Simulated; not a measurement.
# Single-point calculation, with input and output: AgCl

System: AgCl (Fm-3m, 2 atoms in the cell).
Method: DFT, PBE, plane waves, PAW, no spin polarisation.

Figures and captions count atoms from 1; the log counts them from 0 in places.

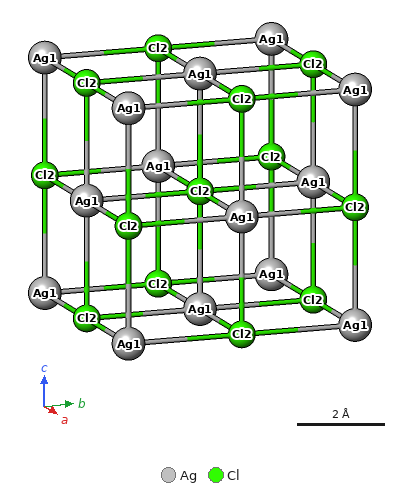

Fig. 1: The structure as given in the input (ball-and-stick view of the cell 4 times as large as that of the calculation, set on its symmetry axes, seen slightly off an axis; atoms are numbered from 1 in the order of the input). Near neighbours in the crystal (not all of them lie inside the picture): Ag has 6 Cl at 2.81 Å; Cl has 6 Ag at 2.81 Å.

Key numbers:

| quantity | value |
| --- | --- |
| outcome | converged |
| space group (tolerance 0.01 Å) | Fm-3m (225) |
| electrons treated | 26 |
| free energy | −8670.8986 eV |
| Fermi energy | 8.001 eV |
| gap on the k-point mesh | 0.97 eV |
| pressure | 0.02 GPa |
| largest force (length of the vector) | under 0.001 eV/Å |
| hardware | 1 thread of AMD EPYC (Zen 5), 24 GiB of memory available, shared host |
| wall time | 1.4 s |
| peak memory | 0.42 GiB |

Remarks:

Settings chosen away from the usual ones: scf.mixing.preconditioner = "ldos". Warnings of the run: the field gradients leave out spin–orbit coupling.

Input file:
```yaml
crystal:
  lattice:
    - [0.0, 2.8053350663, 2.8053350663]
    - [2.8053350663, 0.0, 2.8053350663]
    - [2.8053350663, 2.8053350663, 0.0]
  atoms:
    - { symbol: Ag, position: [0.0, 0.0, 0.0] }
    - { symbol: Cl, position: [0.5, 0.5, 0.5] }
kpoints:
  mp_grid: { grid: [9, 9, 9] }
scf:
  occupations: { method: fermi_dirac, width: 0.02 }
  mixing: { preconditioner: ldos }
hamiltonian:
  xc: pbe
  pseudopotentials: { kind: paw }
output:
  forces: true
  stress: true
  eigenvalues: true
  efg: { contact_densities: true }
  populations: true
  write_density: true
  write_potential: true
  elf: true
  volumetric_format: npy
```

Launch command:
```bash
dft run input.yaml --threads 1 --pin off --max-ram 2048MiB --backend cpu --events-out ev --progress --plain --runs-dir out
```

What the program printed:
```
Ag: output.efg is read without spin–orbit coupling, which moves field gradients at and beside such atoms by some per cent and up to a factor of two; PAW files take it under magnetization.noncollinear and magnetization.spin_orbit
Engine: dft, x86_64-unknown-linux-gnu
Pseudopotentials: kind: paw
Pseudopotential: Ag, paw, valence charge 19, recommended cutoff 420 eV (normal), Ag.paw
Pseudopotential: Cl, paw, valence charge 7, recommended cutoff 420 eV (normal), Cl.paw
Functional definition: PBE
  parameter kappa = 0.804
  parameter beta = 0.06672455060314922
  exchange = pbe_x(kappa = kappa, mu = beta*pi^2/3)
  correlation = pbe_c(beta = beta)
Crystal: 2 atoms, lattice volume = 44.155 Å³
Basis set: ecut = 420 eV, 869 PW (Γ), exchange–correlation on 54×54×54 points (8 copies of the dense FFT grid, shifted against one another)
Bands: 17, of which v1, the nominal top of the filled ones, is band 13 counted from 1 (12 counted from 0)
Symmetry: 48 space group operations
Space group: Fm-3m (ITA 225), of the structure as read, at distance tolerance 3.5e-5 Å
k-points: 35 of 729
Non-local potential: Ag, projectors of the file, l = 0: 3, l = 1: 2, l = 2: 2, l = 3: 1
Non-local potential: Cl, projectors of the file, l = 0: 2, l = 1: 2, l = 2: 2
PAW form: soft (Blöchl's): semilocal exchange-correlation on the pseudo side does not see the compensation charge
PAW one-centre angular grid: Ag, 590 points (default); XC on 64 Gauss nodes
PAW one-centre angular grid: Cl, 110 points (default); XC on 64 Gauss nodes
Initial density: superposition of atomic densities (neutral atoms: chi_scale 0, normalization atom), corrected by the library's trained network
Initial wavefunctions: pseudopotential atomic-orbital guess
Functional: x = pbe(κ = 0.804, μ = 0.2195149727645171), c = pbe(β = 0.06672455060314922)
SCF iter   1: F=—  HF=-8670.897814 eV  |F-HF|=—  |Δ(HF+E_count)|=         —  Δρ=4.17e-4  dr2=3.81e-5  ethr=1.77e-3  ⟨swp⟩=5.2  Hψ=2860  notcnv=0
SCF iter   2: F=—  HF=-8670.898602 eV  |F-HF|=—  |Δ(HF+E_count)|=   7.88e-4  Δρ=2.94e-4  dr2=3.95e-5  ethr=1.47e-7  ⟨swp⟩=3.0  Hψ=1710  notcnv=0
SCF iter   3: F=—  HF=-8670.898590 eV  |F-HF|=—  |Δ(HF+E_count)|=   1.20e-5  Δρ=1.08e-4  dr2=4.27e-6  ethr=1.47e-7  ⟨swp⟩=2.8  Hψ=1029  notcnv=0
SCF iter   4: F=—  HF=-8670.898591 eV  |F-HF|=—  |Δ(HF+E_count)|=   4.85e-7  Δρ=3.85e-5  dr2=6.63e-7  ethr=1.64e-8  ⟨swp⟩=2.0  Hψ=1004  notcnv=0
iter 5 did not close the SCF: its close was put off for the readings that it lacked (scf_convergence_deferred on its scf_iter line)
SCF iter   5: F=-8670.898591 eV  HF=-8670.898591 eV  |F-HF|=1.95e-9  |Δ(HF+E_count)|=   2.08e-7  Δρ=5.11e-6  dr2=9.77e-9  ethr=2.55e-9  ⟨swp⟩=2.0  Hψ=897  notcnv=0
SCF iter   6: F=-8670.898591 eV  HF=-8670.898591 eV  |F-HF|=5.46e-11  |Δ(HF+E_count)|=   2.40e-9  Δρ=8.51e-7  dr2=2.62e-10  ethr=3.76e-11  ⟨swp⟩=5.0  Hψ=3259  notcnv=0
SCF 1 converged in 6 iterations: F = -8670.898591 eV  dr2 = 2.62e-10
  greatest PAW one-centre occupation: 1.000 electrons in one spin orbital (limit 2), on the Ag atom at site 0 (counted from 0), in its partial waves of l = 0
```

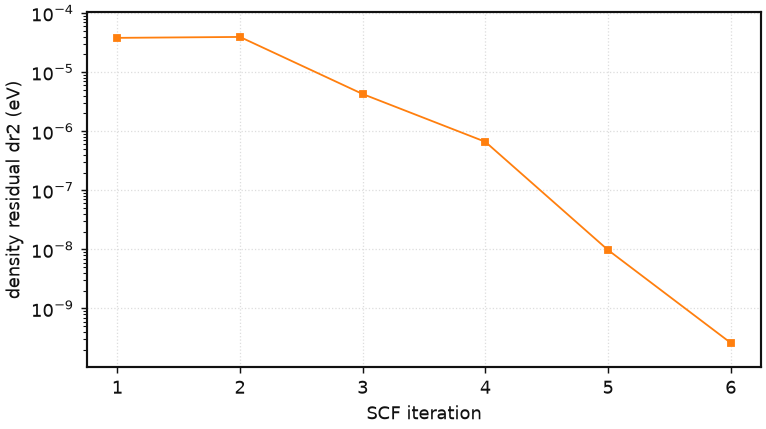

Fig. 2: Convergence of the self-consistent field: density residual dr2 against the SCF iteration. The residual falls almost steadily, with no more than small rises.

```
SCF converged after 6 iterations
Free energy (F): -8670.898591 eV
Harris-Foulkes:  -8670.898591 eV  (|F-HF|=5.46e-11)
Internal energy: -8670.898591 eV  (E = F + TS)
E sigma→0 (E₀):  -8670.898591 eV
Fermi energy:    8.001465 eV
--- Per-component energies (eV) ---
  E_band       = -370.001201
  E_kinetic    = 688.792948
  E_local      = -3263.308028  (includes V_loc(G=0)·N_el)
  E_nonlocal   = 112.666490
  E_hartree    = 1429.789185
  E_xc         = -289.762751
  E_vxc        = -353.858792  (∫ρ·V_xc dr)
  E_paw        = -4564.884525  (= ΣΔE_a)
  E_vpaw       = -413.871600  (= ΣTr[D̂ρ^β])
  E_aug_tail   = 0.000405  (compensation charges beyond the density's cutoff)
  E_ewald      = -2784.192315
  E_smearing   = -0.000000  (= −TS)
  E_closure    = 0.000000  (closes the sum)
  Σ components = -8670.898591   (vs F -8670.898591, Δ=0.00e0)
--- Forces (eV/Å), atoms counted from 1 ---
  atom   1  Ag    -0.00000000     0.00000000     0.00000000
  atom   2  Cl     0.00000000     0.00000000     0.00000000
  max |Σ_I F_I| component: 4.86e-30 eV/Å
--- Stress (GPa, compression-positive) ---
        0.019618       0.000000      -0.000000
        0.000000       0.019618       0.000000
        0.000000       0.000000       0.019618
  P = ⅓ Tr σ = 0.0196 GPa (0.196 kbar)
--- PAW observables at the nuclei: V_zz in 10²¹ V/m², potentials from the cell's mean, atoms counted from 1 ---
  atom   1  Ag V_zz =    +0.000000   η = 0.0000   by run symmetry: forbidden
            electrostatic potential = -7475.095281 V   contact ρ = 948341.495884 e/Å³
  atom   2  Cl V_zz =    +0.000000   η = 0.0000   by run symmetry: forbidden
            electrostatic potential = -1777.251426 V   contact ρ = 24097.466781 e/Å³
--- Band table (eV; the first three rows and the last of 35) ---
  k-point 0: bands = ["-82.0673", "-45.6034", "-45.6034", "-45.6034", "-7.3919", "5.2193", "5.2193", "5.2193", "5.2582", "5.2582", "5.3502", "5.3502", "5.3502", "8.4495", "18.2461", "18.2461", "18.2461"]
  k-point 1: bands = ["-82.0673", "-45.6037", "-45.6035", "-45.6035", "-7.3483", "4.6636", "4.6800", "4.6800", "5.2599", "5.2599", "5.4770", "5.9771", "5.9771", "9.0137", "17.1536", "18.0213", "18.0213"]
  k-point 2: bands = ["-82.0673", "-45.6044", "-45.6036", "-45.6036", "-7.2345", "3.7883", "4.1688", "4.1688", "5.3557", "5.3557", "5.5954", "6.6285", "6.6285", "10.1416", "15.6521", "16.9544", "16.9544"]
  k-point 34: bands = ["-82.0672", "-45.6051", "-45.6049", "-45.6043", "-6.9510", "3.4580", "3.7254", "3.8642", "5.5607", "5.5671", "5.7187", "5.8140", "6.5125", "11.6684", "14.8822", "15.3318", "16.0768"]
--- Löwdin populations: 2 sites ---
  site symbol       q [e]
     0     Ag     18.4224
     1     Cl      7.4993
  spilling = 0.003010 (of n_electrons = 26.000000)
```

File rho_z.tsv:
```
# z_ang	rho[e/angstrom^3]
# format = dft-planar-average/11
# lattice	0.000000000	2.805335066	2.805335066
# lattice	2.805335066	0.000000000	2.805335066
# lattice	2.805335066	2.805335066	0.000000000
# sites	2
# site	47	0.000000000	0.000000000	0.000000000
# site	17	2.805335066	2.805335066	2.805335066
0.000000	1.404468e0
0.146939	1.338399e0
0.293877	1.159866e0
0.440816	9.184509e-1
0.587755	6.733944e-1
0.734693	4.738081e-1
0.881632	3.460993e-1
1.028570	2.915447e-1
1.175509	2.912268e-1
1.322448	3.173485e-1
1.469386	3.458312e-1
1.616325	3.625244e-1
1.763264	3.655409e-1
1.910202	3.629227e-1
2.057141	3.629227e-1
2.204079	3.655409e-1
2.351018	3.625244e-1
2.497957	3.458312e-1
2.644895	3.173485e-1
2.791834	2.912268e-1
2.938773	2.915447e-1
3.085711	3.460993e-1
3.232650	4.738081e-1
3.379588	6.733944e-1
3.526527	9.184509e-1
3.673466	1.159866e0
3.820404	1.338399e0
```

File v_z.tsv:
```
# z_ang	v_es[eV]	v_tot[eV]
# format = dft-planar-average/11
# xc	pbe
# density_cutoff_ev	1680
# datasets	Ag=:simpson_from_first_knot:soft	Cl=:simpson_from_first_knot:soft
# lattice	0.000000000	2.805335066	2.805335066
# lattice	2.805335066	0.000000000	2.805335066
# lattice	2.805335066	2.805335066	0.000000000
# sites	2
# site	47	0.000000000	0.000000000	0.000000000
# site	17	2.805335066	2.805335066	2.805335066
0.000000	3.959986e0	-6.447813e0
0.146939	4.103288e0	-6.256674e0
0.293877	4.523956e0	-5.702018e0
0.440816	5.176272e0	-4.855862e0
0.587755	5.986144e0	-3.826442e0
0.734693	6.831910e0	-2.767277e0
0.881632	7.557288e0	-1.865051e0
1.028570	7.895442e0	-1.420694e0
1.175509	7.656242e0	-1.652002e0
1.322448	6.918972e0	-2.481596e0
1.469386	5.978670e0	-3.586823e0
1.616325	5.125225e0	-4.629906e0
1.763264	4.491795e0	-5.422045e0
1.910202	4.153305e0	-5.847220e0
2.057141	4.153305e0	-5.847220e0
2.204079	4.491795e0	-5.422045e0
2.351018	5.125225e0	-4.629906e0
2.497957	5.978670e0	-3.586823e0
2.644895	6.918972e0	-2.481596e0
2.791834	7.656242e0	-1.652002e0
2.938773	7.895442e0	-1.420694e0
3.085711	7.557288e0	-1.865051e0
3.232650	6.831910e0	-2.767277e0
3.379588	5.986144e0	-3.826442e0
3.526527	5.176272e0	-4.855862e0
3.673466	4.523956e0	-5.702018e0
3.820404	4.103288e0	-6.256674e0
```

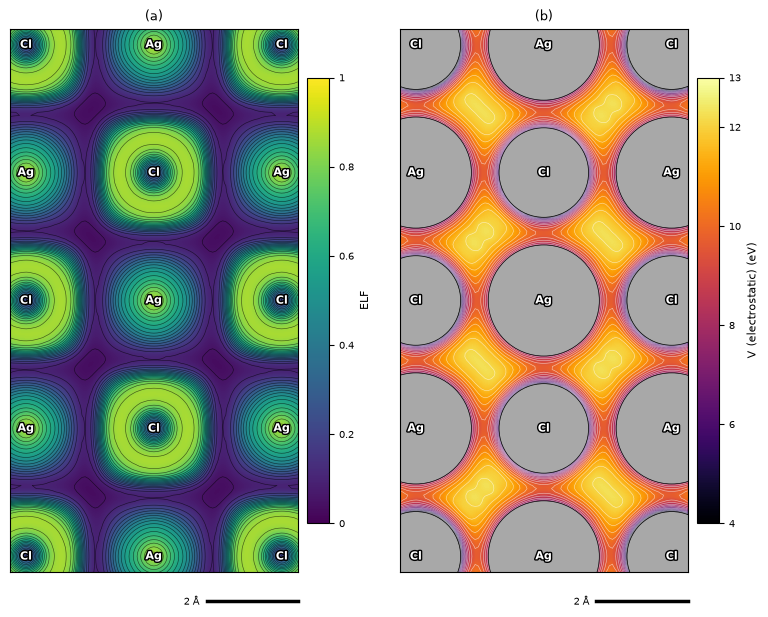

Fig. 3: (a) ELF; (b) electrostatic potential (local pseudopotential plus Hartree) felt by an electron on the (010) plane of the conventional cell. Grey discs, where drawn, cover atomic cores. The strong features right at Ag lie inside the PAW spheres (semicore, d or f shells) and say nothing about bonding. Outside the cores the potential energy rises away from the atoms and is highest about 1.8 Å from the nearest atoms; outside the discs it spans about 7 eV, and its zero is arbitrary. The fields are those of the smooth PAW valence density.

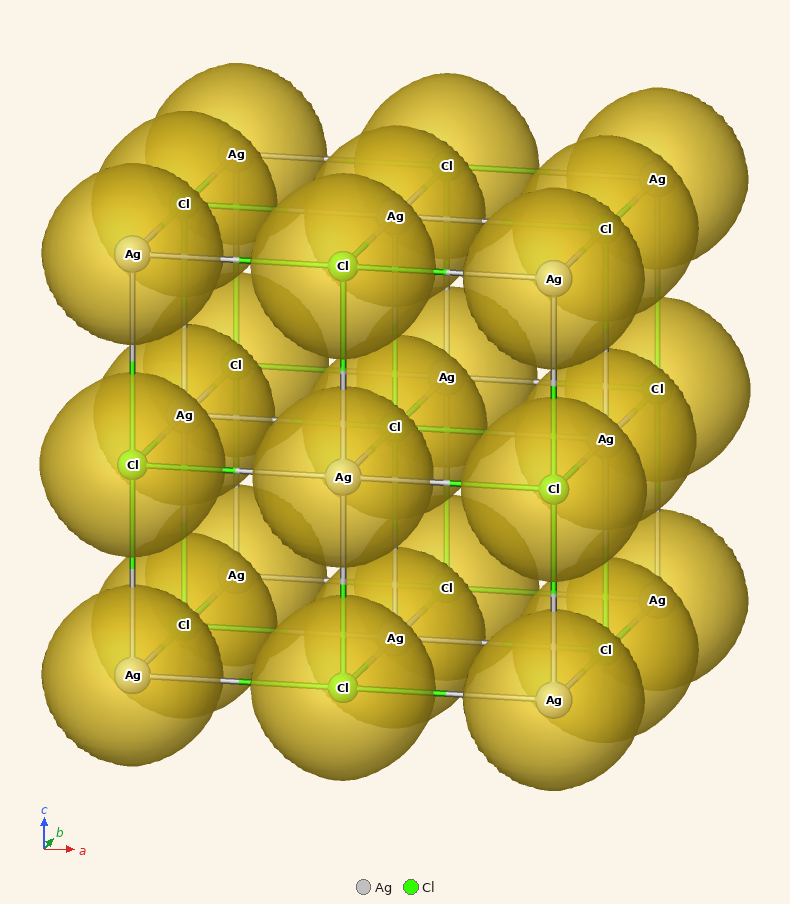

Fig. 4: Isosurface of the valence pseudo-density at 0.3 e/Å³ (yellow), seen slightly off an axis. Sticks mark near contacts. The outline is the cell set on symmetry axes. At this value the density breaks into separate islands; it holds about 85 % of the electrons treated as valence (semicore included). It is pinched off along the Ag–Cl (2.81 Å) contacts. On the grid the lowest density along these lines, outside the cores, is 0.21 e/Å³ (Ag–Cl, 2.81 Å).
